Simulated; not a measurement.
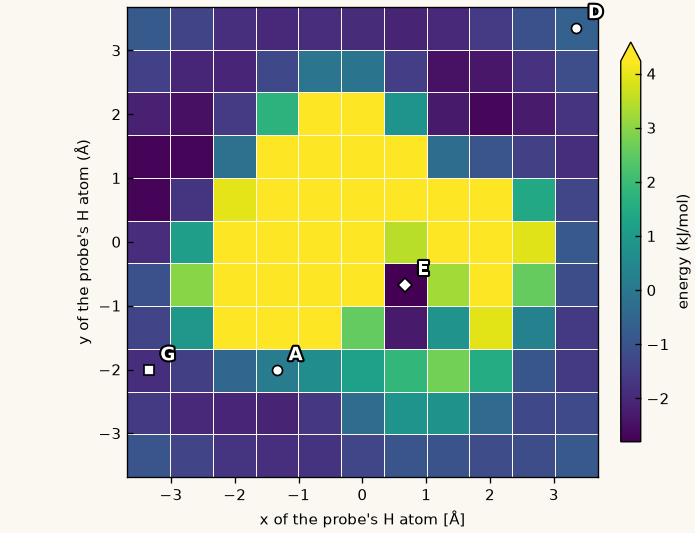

C₂H₃FO₂ (SMILES OC(O)=CF) with the probe H. The probe is moved over a plane parallel to the molecule's main plane, 1.96 Å above it. First axis: x of the probe's H atom. Second axis: y of the probe's H atom. Nothing is relaxed (molecule and probe rigid). Grid: 11 × 11 points. Points are written as (first, second). Energies are in kJ/mol, from molecule and probe far apart, each relaxed in its own basis (no counterpoise correction). The calculation used an electronic-structure code, UKS PBE-D4/def2-SVP.

Drawn: one coloured cell a grid point, one colour for all values above the top of the scale, lettered points.

Question: Rank the lettered points by energy, lowest first.

Answer: E (−2.8 kJ/mol), G (−1.9 kJ/mol), D (−0.7 kJ/mol), A (0.09 kJ/mol).

Cost: the run behind this (9 atoms in its input) took 9 min (wall time) on one thread of Intel Xeon Platinum 8488C (Sapphire Rapids). The host was shared, so the time is rough. The program was a development build.
